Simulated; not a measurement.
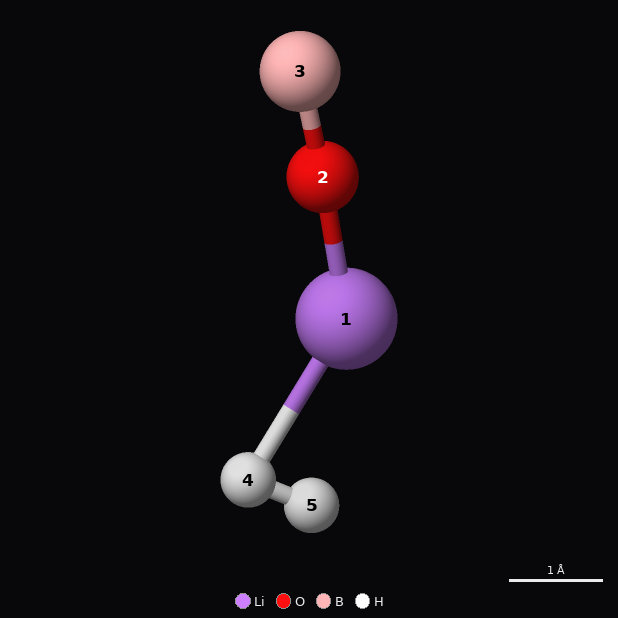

The view is orthographic, and the bar gives the scale. The computed structure is the end point of a PBE-D4/def2-SVP optimisation. No frequency run is at hand to confirm it as a minimum.

Write Cartesian coordinates in Å in the frame of the picture: x to the right, y up, z towards the viewer, origin at the mean of the atomic positions.

```xyz
5
BH2LiO
Li   0.44  -0.09  -0.28
O    0.18   1.45   0.32
B   -0.06   2.59   0.82
H   -0.62  -1.83  -0.32
H    0.06  -2.11  -0.54
```

A run of the calculation behind this (5 atoms in its input) took 22 s (wall time) on 2 threads of Intel Xeon Platinum 8259CL. The host was shared, so the time is rough. The program was a development build.
